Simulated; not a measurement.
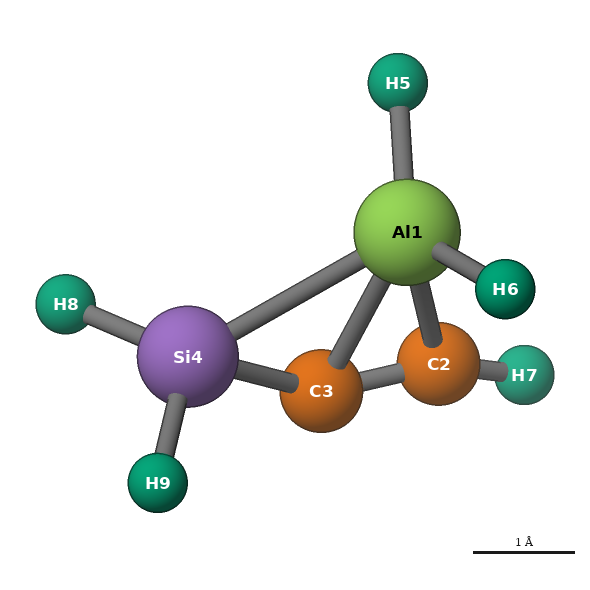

The geometry was computed by an optimisation with PBE-D4/def2-SVP. No frequency run is at hand to confirm it as a minimum.

List the bonds and their lengths.

```csv
bond,length (Å)
Al1–C2,2.228
Al1–C3,2.254
Al1–Si4,2.510
Al1–H5,1.597
Al1–H6,1.596
C2–C3,1.266
C2–H7,1.090
C3–Si4,1.849
Si4–H8,1.501
Si4–H9,1.501
```

Time and hardware: a run of the calculation behind this (9 atoms in its input) took 30 s on 2 threads of Arm Neoverse V2. The host was shared with other jobs. The program was a development build.
